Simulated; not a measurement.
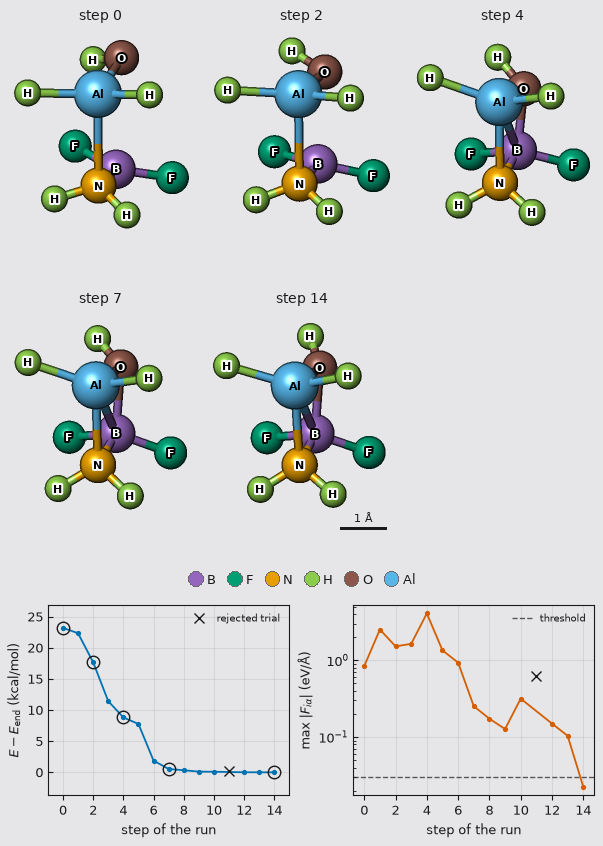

Frames of a relaxation of AlBNH5OF2, marked on the history of the run. Style: ball-and-stick. Shown from a free direction.

The run was meant to prepare an end point of a later path (reaction) calculation, from a guessed geometry; whether the relaxed structure still is that end point isn't judged here.

These are results of an electronic-structure code, RKS PBE/def2-SVP, not measurements. (no spin polarisation; force threshold 0.03 eV/Å; at most 50 steps)

Question: Describe the path.

Answer: After 13 accepted moves (14 points after the start) the energy has fallen by 23.2 kcal/mol. Largest force component: 0.84 eV/Å at the start, 0.022 eV/Å at the end. The line search rejected the trial step at point 11 of the run, counted from 0. The atom that moves furthest after the best rigid fit is the O atom (0.63 Å). Largest moves by element: O 0.63 Å, B 0.42 Å, H 0.39 Å, F 0.28 Å, Al 0.24 Å, N 0.13 Å. Near-neighbour distances that change, for instance: B–O 2.595 → 1.555 Å, Al–B 2.845 → 2.580 Å, Al–N 2.226 → 1.987 Å, B–N 1.463 → 1.597 Å. New bonds form, among them: B–O (2.59 → 1.55 Å). Bond angles that change, for instance: N–Al–O 93.9° → 74.9°, Al–O–H 116.3° → 134.6°, N–Al–H 96.5° → 111.7°. Among other motions, torsion angles change about Al–O by about 75°. The run took 23 s on 4 threads of Arm Neoverse V1, on a shared host, peak memory 0.19 GiB. From step 0 to 2: the O atom moves most (0.34 Å), energy −5.52 kcal/mol. From step 2 to 4: the O atom moves most (0.39 Å), energy −8.86 kcal/mol. From step 4 to 7: F and O atoms move most (0.11 Å), energy −8.29 kcal/mol. From step 7 to 14: an H atom moves most (0.28 Å), energy −0.54 kcal/mol.

```tsv
step	E − E(0), kcal/mol	largest force component, eV/Å	note
0	0.00	0.8398	
1	-0.86	2.5241	
2	-5.52	1.5220	
3	-11.78	1.6408	
4	-14.38	4.0911	
5	-15.44	1.3486	
6	-21.32	0.9337	
7	-22.67	0.2521	
8	-22.86	0.1734	
9	-23.09	0.1270	
10	-23.11	0.3164	
11	-22.99	0.6318	rejected
12	-23.19	0.1497	
13	-23.19	0.1036	
14	-23.20	0.0224
```
